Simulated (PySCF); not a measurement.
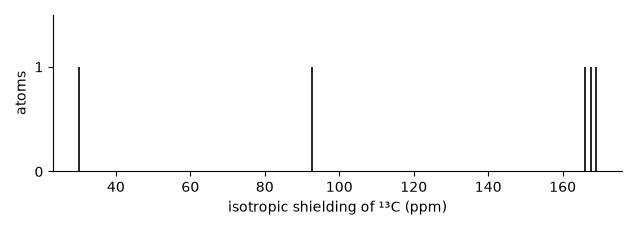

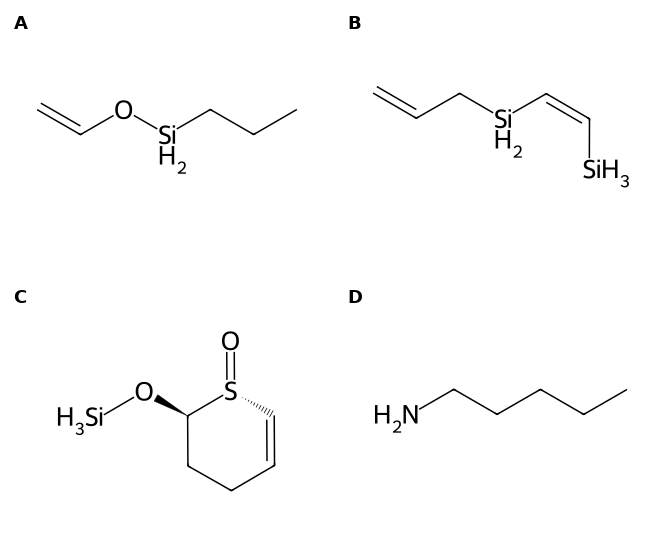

The sticks are computed shieldings of one of the molecules, for one fixed geometry (GFN2-xTB) with near-equal lines merged to their mean. Low shielding means a high chemical shift. Method: GIAO PBE0/pcSseg-1 NMR shielding, non-relativistic, gas phase (PySCF 2.14.0).

### Which molecule gives this pattern?

A, `C=CO[SiH2]CCC`. Its 5 C atoms give lines at 30.1, 92.6, 166.1, 167.7, 168.9 ppm.

The geometry is semi-empirical. Around Si such bond lengths and angles can be off by a tenth of an ångström or more and by several degrees, and values that hang on the shape move with them.

Timing: 4 timed runs behind this (PBE0/pcSseg-1 NMR shielding; inputs of 19 atoms) took 23 to 64 s of wall time each, on one thread (processor not recorded).
